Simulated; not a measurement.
**AlH₃O₂: molecular dynamics (part 1 of 5)**

AlH₃O₂, computed with RKS r2SCAN-D4/6-31G.

It belongs to a series of runs on one base structure; here: dynamics from the start. Figures and captions count atoms from 1; the log counts them from 0 in places.

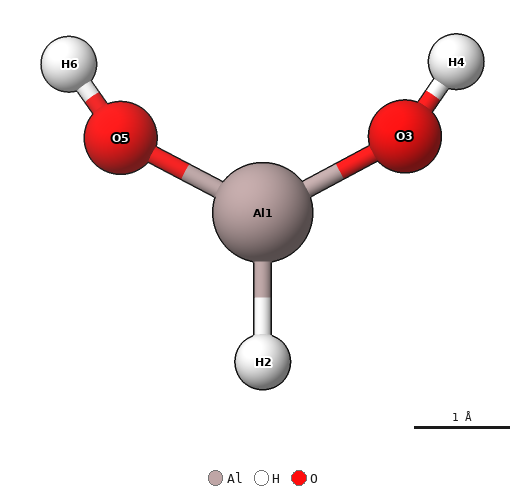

The input geometry (ball-and-stick view, seen on its broad side; atoms are numbered from 1 in the order of the input). Sticks mark near contacts. Bond lengths as drawn: Al–H 1.58 Å, Al–O 1.70 Å and H–O 0.95 Å.

## Input
```yaml
crystal:
  periodic: [false, false, false]
  atoms:
    - { symbol: Al, position_ang: [0.00048, -0.160706, 0.186036] }
    - { symbol: H, position_ang: [0.104372, 0.252779, 1.707677] }
    - { symbol: O, position_ang: [1.44339, -0.35991, -0.686342] }
    - { symbol: H, position_ang: [1.930976, -0.563983, -1.481642] }
    - { symbol: O, position_ang: [-1.545978, -0.379124, -0.478443] }
    - { symbol: H, position_ang: [-2.143039, -0.587656, -1.193686] }
basis:
  gaussian: { orbitals: "6-31G" }
hamiltonian:
  xc: r2scan
  dispersion: d4
md:
  timestep: 0.5
  n_steps: 250
  ensemble: nvt_langevin
  temperature: 500.0
  initial_velocities: maxwell_boltzmann
  seed: 546750
  friction: 0.001
```

Machine: 1 thread of Arm Neoverse V1, 24 GiB of memory available, shared host.

Launched with:
```bash
dft run input.yaml --threads 1 --pin off --max-ram 2048MiB --backend cpu --events-out ev --progress --plain --runs-dir out
```

## Output
```
Engine: dft, aarch64-unknown-linux-gnu
Functional definition: r2SCAN
  parameter k0 = 0.174
  parameter k1 = 0.065
  parameter a1 = 4.9479
  exchange = r2scan_x(k0 = k0, k1 = k1, a1 = a1)
  correlation = r2scan_c
441 factors; integrals over basis functions are off by at most 1.4e-4 eV
mean field evaluation 1: about -10726.8097 eV, gradient 7.7e1 eV
mean field evaluation 2: about -10693.3850 eV, gradient 1.5e2 eV
mean field evaluation 4: about -10737.3165 eV, gradient 1.8e0 eV
mean field evaluation 8: about -10737.3240 eV, gradient 3.2e-1 eV
mean field -10737.32418868 eV, -394.5893859144 hartree, gradient 1.9e-5 eV, S^2 0.000000; 0 other end points of the search recorded, 0 dependent functions left out
the calculation of the forces begins
reference -10737.32420280 eV, -394.5893864330 hartree; 16, 16 occupied and 21, 21 virtual orbitals, 441 factors
md step     0: t =     0.00 fs  T =   416.7 K  F+E_penalty+E_count = -10737.34040041 eV  E_kin = 0.323150 eV  (23 SCF iters)
these checks for a lower state are left out or cut short: starts, cluster_reference, orbital_swaps, neighbouring_geometries, increment
441 factors; integrals over basis functions are off by at most 1.4e-4 eV
mean field evaluation 16: about -10737.3254 eV, gradient 8.2e-1 eV
mean field -10737.32060594 eV, -394.5892542510 hartree, gradient 2.2e-5 eV, S^2 0.000000; 0 other end points of the search recorded, 0 dependent functions left out
the calculation of the forces begins
reference -10737.32062003 eV, -394.5892547687 hartree; 16, 16 occupied and 21, 21 virtual orbitals, 441 factors
md step     1: t =     0.50 fs  T =   416.6 K  F+E_penalty+E_count = -10737.33682366 eV  E_kin = 0.323072 eV  (26 SCF iters)
[... from here on the SCF iterations and repeated set-up lines of each step are left out, up to the last step ...]
md step     2: t =     1.00 fs  T =   405.5 K  F+E_penalty+E_count = -10737.32703852 eV  E_kin = 0.314487 eV  (26 SCF iters)
md step     3: t =     1.50 fs  T =   392.4 K  F+E_penalty+E_count = -10737.31284561 eV  E_kin = 0.304350 eV  (26 SCF iters)
md step     4: t =     2.00 fs  T =   352.0 K  F+E_penalty+E_count = -10737.29690322 eV  E_kin = 0.272971 eV  (26 SCF iters)
md step     5: t =     2.50 fs  T =   336.0 K  F+E_penalty+E_count = -10737.28105398 eV  E_kin = 0.260587 eV  (26 SCF iters)
md step     6: t =     3.00 fs  T =   315.8 K  F+E_penalty+E_count = -10737.26672457 eV  E_kin = 0.244913 eV  (26 SCF iters)
md step     7: t =     3.50 fs  T =   302.7 K  F+E_penalty+E_count = -10737.25491009 eV  E_kin = 0.234774 eV  (26 SCF iters)
md step     8: t =     4.00 fs  T =   294.4 K  F+E_penalty+E_count = -10737.24544374 eV  E_kin = 0.228352 eV  (26 SCF iters)
md step     9: t =     4.50 fs  T =   288.9 K  F+E_penalty+E_count = -10737.23863026 eV  E_kin = 0.224056 eV  (26 SCF iters)
md step    10: t =     5.00 fs  T =   288.3 K  F+E_penalty+E_count = -10737.23447100 eV  E_kin = 0.223602 eV  (26 SCF iters)
md step    11: t =     5.50 fs  T =   289.9 K  F+E_penalty+E_count = -10737.23263788 eV  E_kin = 0.224804 eV  (26 SCF iters)
md step    12: t =     6.00 fs  T =   298.4 K  F+E_penalty+E_count = -10737.23355365 eV  E_kin = 0.231411 eV  (26 SCF iters)
md step    13: t =     6.50 fs  T =   304.6 K  F+E_penalty+E_count = -10737.23722021 eV  E_kin = 0.236270 eV  (26 SCF iters)
md step    14: t =     7.00 fs  T =   312.9 K  F+E_penalty+E_count = -10737.24229921 eV  E_kin = 0.242690 eV  (26 SCF iters)
md step    15: t =     7.50 fs  T =   322.7 K  F+E_penalty+E_count = -10737.24691642 eV  E_kin = 0.250292 eV  (26 SCF iters)
md step    16: t =     8.00 fs  T =   323.9 K  F+E_penalty+E_count = -10737.24900763 eV  E_kin = 0.251242 eV  (26 SCF iters)
md step    17: t =     8.50 fs  T =   319.4 K  F+E_penalty+E_count = -10737.24729199 eV  E_kin = 0.247677 eV  (24 SCF iters)
md step    18: t =     9.00 fs  T =   305.9 K  F+E_penalty+E_count = -10737.24121074 eV  E_kin = 0.237221 eV  (26 SCF iters)
md step    19: t =     9.50 fs  T =   301.7 K  F+E_penalty+E_count = -10737.23056068 eV  E_kin = 0.233956 eV  (26 SCF iters)
md step    20: t =    10.00 fs  T =   284.7 K  F+E_penalty+E_count = -10737.21530839 eV  E_kin = 0.220822 eV  (26 SCF iters)
md step    21: t =    10.50 fs  T =   250.6 K  F+E_penalty+E_count = -10737.19681962 eV  E_kin = 0.194350 eV  (26 SCF iters)
md step    22: t =    11.00 fs  T =   235.3 K  F+E_penalty+E_count = -10737.17626424 eV  E_kin = 0.182488 eV  (26 SCF iters)
md step    23: t =    11.50 fs  T =   203.4 K  F+E_penalty+E_count = -10737.15506017 eV  E_kin = 0.157728 eV  (26 SCF iters)
md step    24: t =    12.00 fs  T =   180.0 K  F+E_penalty+E_count = -10737.13549697 eV  E_kin = 0.139627 eV  (26 SCF iters)
md step    25: t =    12.50 fs  T =   160.3 K  F+E_penalty+E_count = -10737.11918842 eV  E_kin = 0.124294 eV  (26 SCF iters)
md step    26: t =    13.00 fs  T =   160.5 K  F+E_penalty+E_count = -10737.10817162 eV  E_kin = 0.124469 eV  (20 SCF iters)
md step    27: t =    13.50 fs  T =   149.0 K  F+E_penalty+E_count = -10737.10348281 eV  E_kin = 0.115568 eV  (20 SCF iters)
md step    28: t =    14.00 fs  T =   158.1 K  F+E_penalty+E_count = -10737.10565551 eV  E_kin = 0.122620 eV  (20 SCF iters)
md step    29: t =    14.50 fs  T =   167.8 K  F+E_penalty+E_count = -10737.11325293 eV  E_kin = 0.130156 eV  (20 SCF iters)
md step    30: t =    15.00 fs  T =   173.2 K  F+E_penalty+E_count = -10737.12412884 eV  E_kin = 0.134355 eV  (21 SCF iters)
md step    31: t =    15.50 fs  T =   190.1 K  F+E_penalty+E_count = -10737.13599971 eV  E_kin = 0.147471 eV  (22 SCF iters)
md step    32: t =    16.00 fs  T =   198.3 K  F+E_penalty+E_count = -10737.14592375 eV  E_kin = 0.153821 eV  (27 SCF iters)
md step    33: t =    16.50 fs  T =   217.9 K  F+E_penalty+E_count = -10737.15235768 eV  E_kin = 0.168983 eV  (28 SCF iters)
md step    34: t =    17.00 fs  T =   224.7 K  F+E_penalty+E_count = -10737.15394426 eV  E_kin = 0.174304 eV  (28 SCF iters)
md step    35: t =    17.50 fs  T =   216.8 K  F+E_penalty+E_count = -10737.15037041 eV  E_kin = 0.168166 eV  (27 SCF iters)
md step    36: t =    18.00 fs  T =   203.5 K  F+E_penalty+E_count = -10737.14296197 eV  E_kin = 0.157846 eV  (22 SCF iters)
md step    37: t =    18.50 fs  T =   196.8 K  F+E_penalty+E_count = -10737.13328861 eV  E_kin = 0.152593 eV  (24 SCF iters)
md step    38: t =    19.00 fs  T =   188.8 K  F+E_penalty+E_count = -10737.12250268 eV  E_kin = 0.146387 eV  (21 SCF iters)
md step    39: t =    19.50 fs  T =   179.9 K  F+E_penalty+E_count = -10737.11230434 eV  E_kin = 0.139485 eV  (21 SCF iters)
md step    40: t =    20.00 fs  T =   168.4 K  F+E_penalty+E_count = -10737.10360829 eV  E_kin = 0.130638 eV  (21 SCF iters)
md step    41: t =    20.50 fs  T =   158.3 K  F+E_penalty+E_count = -10737.09613307 eV  E_kin = 0.122789 eV  (21 SCF iters)
md step    42: t =    21.00 fs  T =   149.8 K  F+E_penalty+E_count = -10737.09047091 eV  E_kin = 0.116210 eV  (21 SCF iters)
md step    43: t =    21.50 fs  T =   148.1 K  F+E_penalty+E_count = -10737.08839962 eV  E_kin = 0.114859 eV  (21 SCF iters)
md step    44: t =    22.00 fs  T =   152.3 K  F+E_penalty+E_count = -10737.09066388 eV  E_kin = 0.118149 eV  (20 SCF iters)
md step    45: t =    22.50 fs  T =   159.5 K  F+E_penalty+E_count = -10737.09729030 eV  E_kin = 0.123734 eV  (21 SCF iters)
md step    46: t =    23.00 fs  T =   178.3 K  F+E_penalty+E_count = -10737.10819700 eV  E_kin = 0.138295 eV  (21 SCF iters)
md step    47: t =    23.50 fs  T =   200.3 K  F+E_penalty+E_count = -10737.12287972 eV  E_kin = 0.155362 eV  (22 SCF iters)
md step    48: t =    24.00 fs  T =   215.4 K  F+E_penalty+E_count = -10737.14012587 eV  E_kin = 0.167057 eV  (22 SCF iters)
md step    49: t =    24.50 fs  T =   241.9 K  F+E_penalty+E_count = -10737.15831151 eV  E_kin = 0.187574 eV  (27 SCF iters)
md step    50: t =    25.00 fs  T =   263.7 K  F+E_penalty+E_count = -10737.17604805 eV  E_kin = 0.204538 eV  (27 SCF iters)
md step    51: t =    25.50 fs  T =   288.1 K  F+E_penalty+E_count = -10737.19162255 eV  E_kin = 0.223471 eV  (26 SCF iters)
md step    52: t =    26.00 fs  T =   306.1 K  F+E_penalty+E_count = -10737.20372098 eV  E_kin = 0.237388 eV  (26 SCF iters)
md step    53: t =    26.50 fs  T =   320.0 K  F+E_penalty+E_count = -10737.21168061 eV  E_kin = 0.248154 eV  (26 SCF iters)
md step    54: t =    27.00 fs  T =   328.5 K  F+E_penalty+E_count = -10737.21556178 eV  E_kin = 0.254790 eV  (26 SCF iters)
md step    55: t =    27.50 fs  T =   330.8 K  F+E_penalty+E_count = -10737.21536779 eV  E_kin = 0.256529 eV  (26 SCF iters)
md step    56: t =    28.00 fs  T =   328.5 K  F+E_penalty+E_count = -10737.21080734 eV  E_kin = 0.254771 eV  (26 SCF iters)
md step    57: t =    28.50 fs  T =   316.8 K  F+E_penalty+E_count = -10737.20256342 eV  E_kin = 0.245685 eV  (26 SCF iters)
md step    58: t =    29.00 fs  T =   307.0 K  F+E_penalty+E_count = -10737.19255369 eV  E_kin = 0.238092 eV  (24 SCF iters)
md step    59: t =    29.50 fs  T =   294.8 K  F+E_penalty+E_count = -10737.18365594 eV  E_kin = 0.228660 eV  (26 SCF iters)
md step    60: t =    30.00 fs  T =   284.5 K  F+E_penalty+E_count = -10737.17928457 eV  E_kin = 0.220660 eV  (26 SCF iters)
md step    61: t =    30.50 fs  T =   285.5 K  F+E_penalty+E_count = -10737.18114252 eV  E_kin = 0.221390 eV  (26 SCF iters)
md step    62: t =    31.00 fs  T =   302.7 K  F+E_penalty+E_count = -10737.19023154 eV  E_kin = 0.234753 eV  (26 SCF iters)
md step    63: t =    31.50 fs  T =   334.7 K  F+E_penalty+E_count = -10737.20579707 eV  E_kin = 0.259547 eV  (26 SCF iters)
md step    64: t =    32.00 fs  T =   366.9 K  F+E_penalty+E_count = -10737.22499099 eV  E_kin = 0.284550 eV  (26 SCF iters)
md step    65: t =    32.50 fs  T =   395.8 K  F+E_penalty+E_count = -10737.24409910 eV  E_kin = 0.306977 eV  (26 SCF iters)
md step    66: t =    33.00 fs  T =   411.6 K  F+E_penalty+E_count = -10737.25994918 eV  E_kin = 0.319207 eV  (26 SCF iters)
md step    67: t =    33.50 fs  T =   439.0 K  F+E_penalty+E_count = -10737.27044284 eV  E_kin = 0.340509 eV  (25 SCF iters)
md step    68: t =    34.00 fs  T =   442.2 K  F+E_penalty+E_count = -10737.27436759 eV  E_kin = 0.342940 eV  (26 SCF iters)
md step    69: t =    34.50 fs  T =   435.0 K  F+E_penalty+E_count = -10737.27194745 eV  E_kin = 0.337394 eV  (26 SCF iters)
md step    70: t =    35.00 fs  T =   429.9 K  F+E_penalty+E_count = -10737.26485938 eV  E_kin = 0.333420 eV  (26 SCF iters)
md step    71: t =    35.50 fs  T =   417.8 K  F+E_penalty+E_count = -10737.25468355 eV  E_kin = 0.324050 eV  (26 SCF iters)
md step    72: t =    36.00 fs  T =   410.4 K  F+E_penalty+E_count = -10737.24203037 eV  E_kin = 0.318251 eV  (26 SCF iters)
md step    73: t =    36.50 fs  T =   391.5 K  F+E_penalty+E_count = -10737.22745383 eV  E_kin = 0.303602 eV  (26 SCF iters)
md step    74: t =    37.00 fs  T =   381.0 K  F+E_penalty+E_count = -10737.21193890 eV  E_kin = 0.295506 eV  (26 SCF iters)
md step    75: t =    37.50 fs  T =   355.4 K  F+E_penalty+E_count = -10737.19701249 eV  E_kin = 0.275671 eV  (26 SCF iters)
md step    76: t =    38.00 fs  T =   352.8 K  F+E_penalty+E_count = -10737.18447580 eV  E_kin = 0.273579 eV  (26 SCF iters)
md step    77: t =    38.50 fs  T =   343.4 K  F+E_penalty+E_count = -10737.17594079 eV  E_kin = 0.266308 eV  (24 SCF iters)
md step    78: t =    39.00 fs  T =   342.7 K  F+E_penalty+E_count = -10737.17258166 eV  E_kin = 0.265803 eV  (26 SCF iters)
md step    79: t =    39.50 fs  T =   349.2 K  F+E_penalty+E_count = -10737.17426008 eV  E_kin = 0.270857 eV  (25 SCF iters)
md step    80: t =    40.00 fs  T =   377.9 K  F+E_penalty+E_count = -10737.17988023 eV  E_kin = 0.293112 eV  (26 SCF iters)
md step    81: t =    40.50 fs  T =   389.2 K  F+E_penalty+E_count = -10737.18784451 eV  E_kin = 0.301869 eV  (26 SCF iters)
md step    82: t =    41.00 fs  T =   402.1 K  F+E_penalty+E_count = -10737.19645278 eV  E_kin = 0.311830 eV  (26 SCF iters)
md step    83: t =    41.50 fs  T =   409.0 K  F+E_penalty+E_count = -10737.20462122 eV  E_kin = 0.317228 eV  (25 SCF iters)
md step    84: t =    42.00 fs  T =   418.2 K  F+E_penalty+E_count = -10737.21217407 eV  E_kin = 0.324354 eV  (26 SCF iters)
md step    85: t =    42.50 fs  T =   431.6 K  F+E_penalty+E_count = -10737.21871935 eV  E_kin = 0.334754 eV  (26 SCF iters)
md step    86: t =    43.00 fs  T =   438.4 K  F+E_penalty+E_count = -10737.22246183 eV  E_kin = 0.339995 eV  (26 SCF iters)
md step    87: t =    43.50 fs  T =   447.6 K  F+E_penalty+E_count = -10737.22170366 eV  E_kin = 0.347132 eV  (25 SCF iters)
md step    88: t =    44.00 fs  T =   442.1 K  F+E_penalty+E_count = -10737.21496889 eV  E_kin = 0.342867 eV  (26 SCF iters)
md step    89: t =    44.50 fs  T =   430.4 K  F+E_penalty+E_count = -10737.20150921 eV  E_kin = 0.333768 eV  (26 SCF iters)
md step    90: t =    45.00 fs  T =   406.4 K  F+E_penalty+E_count = -10737.18177055 eV  E_kin = 0.315219 eV  (26 SCF iters)
md step    91: t =    45.50 fs  T =   386.1 K  F+E_penalty+E_count = -10737.15746130 eV  E_kin = 0.299422 eV  (26 SCF iters)
md step    92: t =    46.00 fs  T =   355.5 K  F+E_penalty+E_count = -10737.13128190 eV  E_kin = 0.275719 eV  (25 SCF iters)
md step    93: t =    46.50 fs  T =   323.6 K  F+E_penalty+E_count = -10737.10747315 eV  E_kin = 0.250982 eV  (25 SCF iters)
md step    94: t =    47.00 fs  T =   308.0 K  F+E_penalty+E_count = -10737.08948957 eV  E_kin = 0.238858 eV  (25 SCF iters)
md step    95: t =    47.50 fs  T =   298.2 K  F+E_penalty+E_count = -10737.07907314 eV  E_kin = 0.231266 eV  (25 SCF iters)
md step    96: t =    48.00 fs  T =   290.1 K  F+E_penalty+E_count = -10737.07653106 eV  E_kin = 0.225021 eV  (24 SCF iters)
md step    97: t =    48.50 fs  T =   290.6 K  F+E_penalty+E_count = -10737.08021879 eV  E_kin = 0.225358 eV  (25 SCF iters)
md step    98: t =    49.00 fs  T =   295.2 K  F+E_penalty+E_count = -10737.08763917 eV  E_kin = 0.228950 eV  (26 SCF iters)
md step    99: t =    49.50 fs  T =   308.6 K  F+E_penalty+E_count = -10737.09705309 eV  E_kin = 0.239322 eV  (26 SCF iters)
md step   100: t =    50.00 fs  T =   321.2 K  F+E_penalty+E_count = -10737.10682182 eV  E_kin = 0.249139 eV  (26 SCF iters)
md step   101: t =    50.50 fs  T =   331.1 K  F+E_penalty+E_count = -10737.11568636 eV  E_kin = 0.256770 eV  (26 SCF iters)
md step   102: t =    51.00 fs  T =   337.4 K  F+E_penalty+E_count = -10737.12204601 eV  E_kin = 0.261646 eV  (27 SCF iters)
md step   103: t =    51.50 fs  T =   345.5 K  F+E_penalty+E_count = -10737.12431179 eV  E_kin = 0.267965 eV  (28 SCF iters)
md step   104: t =    52.00 fs  T =   338.4 K  F+E_penalty+E_count = -10737.12128309 eV  E_kin = 0.262479 eV  (26 SCF iters)
md step   105: t =    52.50 fs  T =   334.6 K  F+E_penalty+E_count = -10737.11255943 eV  E_kin = 0.259501 eV  (27 SCF iters)
md step   106: t =    53.00 fs  T =   313.5 K  F+E_penalty+E_count = -10737.09909699 eV  E_kin = 0.243145 eV  (27 SCF iters)
md step   107: t =    53.50 fs  T =   293.7 K  F+E_penalty+E_count = -10737.08260512 eV  E_kin = 0.227767 eV  (27 SCF iters)
md step   108: t =    54.00 fs  T =   272.8 K  F+E_penalty+E_count = -10737.06527369 eV  E_kin = 0.211610 eV  (22 SCF iters)
md step   109: t =    54.50 fs  T =   258.3 K  F+E_penalty+E_count = -10737.04942091 eV  E_kin = 0.200330 eV  (22 SCF iters)
md step   110: t =    55.00 fs  T =   240.4 K  F+E_penalty+E_count = -10737.03716306 eV  E_kin = 0.186438 eV  (21 SCF iters)
md step   111: t =    55.50 fs  T =   236.2 K  F+E_penalty+E_count = -10737.02944367 eV  E_kin = 0.183187 eV  (21 SCF iters)
md step   112: t =    56.00 fs  T =   227.9 K  F+E_penalty+E_count = -10737.02631197 eV  E_kin = 0.176755 eV  (21 SCF iters)
md step   113: t =    56.50 fs  T =   228.3 K  F+E_penalty+E_count = -10737.02758316 eV  E_kin = 0.177054 eV  (21 SCF iters)
md step   114: t =    57.00 fs  T =   230.1 K  F+E_penalty+E_count = -10737.03228309 eV  E_kin = 0.178432 eV  (21 SCF iters)
md step   115: t =    57.50 fs  T =   244.2 K  F+E_penalty+E_count = -10737.03985504 eV  E_kin = 0.189406 eV  (21 SCF iters)
md step   116: t =    58.00 fs  T =   255.7 K  F+E_penalty+E_count = -10737.04992435 eV  E_kin = 0.198294 eV  (24 SCF iters)
md step   117: t =    58.50 fs  T =   280.1 K  F+E_penalty+E_count = -10737.06252903 eV  E_kin = 0.217199 eV  (21 SCF iters)
md step   118: t =    59.00 fs  T =   299.0 K  F+E_penalty+E_count = -10737.07806045 eV  E_kin = 0.231863 eV  (21 SCF iters)
md step   119: t =    59.50 fs  T =   309.5 K  F+E_penalty+E_count = -10737.09566823 eV  E_kin = 0.240004 eV  (21 SCF iters)
md step   120: t =    60.00 fs  T =   341.6 K  F+E_penalty+E_count = -10737.11340010 eV  E_kin = 0.264900 eV  (21 SCF iters)
md step   121: t =    60.50 fs  T =   358.1 K  F+E_penalty+E_count = -10737.12850765 eV  E_kin = 0.277724 eV  (27 SCF iters)
md step   122: t =    61.00 fs  T =   375.9 K  F+E_penalty+E_count = -10737.13841078 eV  E_kin = 0.291570 eV  (27 SCF iters)
md step   123: t =    61.50 fs  T =   381.1 K  F+E_penalty+E_count = -10737.14183581 eV  E_kin = 0.295598 eV  (27 SCF iters)
md step   124: t =    62.00 fs  T =   388.1 K  F+E_penalty+E_count = -10737.13908804 eV  E_kin = 0.300980 eV  (26 SCF iters)
md step   125: t =    62.50 fs  T =   381.6 K  F+E_penalty+E_count = -10737.13166809 eV  E_kin = 0.295964 eV  (26 SCF iters)
md step   126: t =    63.00 fs  T =   368.0 K  F+E_penalty+E_count = -10737.12212986 eV  E_kin = 0.285418 eV  (26 SCF iters)
md step   127: t =    63.50 fs  T =   348.3 K  F+E_penalty+E_count = -10737.11282473 eV  E_kin = 0.270130 eV  (26 SCF iters)
md step   128: t =    64.00 fs  T =   336.2 K  F+E_penalty+E_count = -10737.10593953 eV  E_kin = 0.260736 eV  (21 SCF iters)
md step   129: t =    64.50 fs  T =   335.1 K  F+E_penalty+E_count = -10737.10362904 eV  E_kin = 0.259880 eV  (21 SCF iters)
md step   130: t =    65.00 fs  T =   335.5 K  F+E_penalty+E_count = -10737.10675958 eV  E_kin = 0.260208 eV  (26 SCF iters)
md step   131: t =    65.50 fs  T =   343.3 K  F+E_penalty+E_count = -10737.11515922 eV  E_kin = 0.266237 eV  (26 SCF iters)
md step   132: t =    66.00 fs  T =   354.3 K  F+E_penalty+E_count = -10737.12890927 eV  E_kin = 0.274770 eV  (26 SCF iters)
md step   133: t =    66.50 fs  T =   378.3 K  F+E_penalty+E_count = -10737.14736691 eV  E_kin = 0.293420 eV  (25 SCF iters)
md step   134: t =    67.00 fs  T =   403.3 K  F+E_penalty+E_count = -10737.16863758 eV  E_kin = 0.312814 eV  (26 SCF iters)
md step   135: t =    67.50 fs  T =   434.0 K  F+E_penalty+E_count = -10737.19031711 eV  E_kin = 0.336580 eV  (25 SCF iters)
md step   136: t =    68.00 fs  T =   455.7 K  F+E_penalty+E_count = -10737.20972235 eV  E_kin = 0.353417 eV  (23 SCF iters)
md step   137: t =    68.50 fs  T =   470.8 K  F+E_penalty+E_count = -10737.22442635 eV  E_kin = 0.365097 eV  (26 SCF iters)
md step   138: t =    69.00 fs  T =   494.2 K  F+E_penalty+E_count = -10737.23324700 eV  E_kin = 0.383268 eV  (26 SCF iters)
md step   139: t =    69.50 fs  T =   500.1 K  F+E_penalty+E_count = -10737.23584730 eV  E_kin = 0.387840 eV  (26 SCF iters)
md step   140: t =    70.00 fs  T =   506.7 K  F+E_penalty+E_count = -10737.23247594 eV  E_kin = 0.392982 eV  (26 SCF iters)
md step   141: t =    70.50 fs  T =   489.0 K  F+E_penalty+E_count = -10737.22442941 eV  E_kin = 0.379210 eV  (26 SCF iters)
```

The r2SCAN-D4/6-31G dynamics run behind this (6 atoms in its input) took 8.1 min (wall time) on one thread of Arm Neoverse V1. The machine was shared with other jobs. The program was a development build.
